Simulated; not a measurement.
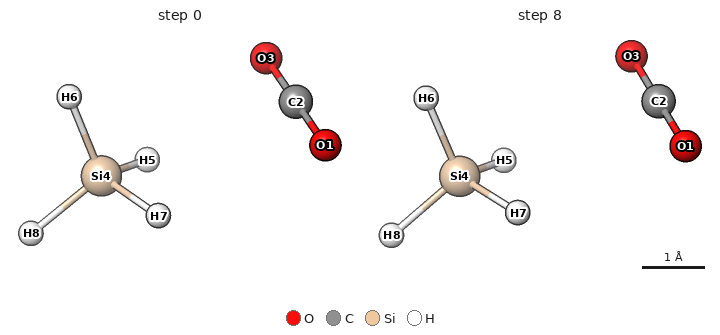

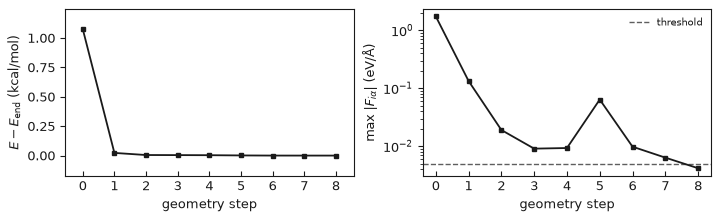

First and last geometry of a relaxation of CH₄O₂Si, with the history of the run. Style: ball-and-stick. Shown at a tilt.

All numbers below come from RKS PBE0-D4/def2-TZVP. Settings: force threshold 0.005 eV/Å; at most 200 steps.

**What do the curves and the structures tell?**

It converged. The atom that moves furthest after the best rigid fit is O3 (0.10 Å). By element the largest moves are O 0.10 Å, H 0.07 Å, C 0.05 Å, Si 0.03 Å. Some distances before and after: Si4–H7 1.505 → 1.487 Å, C2–O3 1.175 → 1.157 Å, Si4–H5 1.501 → 1.484 Å, O1–C2 1.173 → 1.156 Å. After 8 geometry steps the energy has fallen by 1.08 kcal/mol. The largest force component goes from 1.8 to 0.0042 eV/Å.

Limits of the set-up: the start holds two separate molecules, 3.0 Å apart at their closest, whose relative position is a soft coordinate.

Cost: the PBE0-D4/def2-TZVP relaxation behind this (8 atoms in its input) took 12 s on 4 threads of Arm Neoverse V2. The command was `dft run in.yaml --threads 4 --pin off --events-out ev --progress --plain --max-ram 9574MiB`. The host was shared, so the time is rough. The program was a development build.
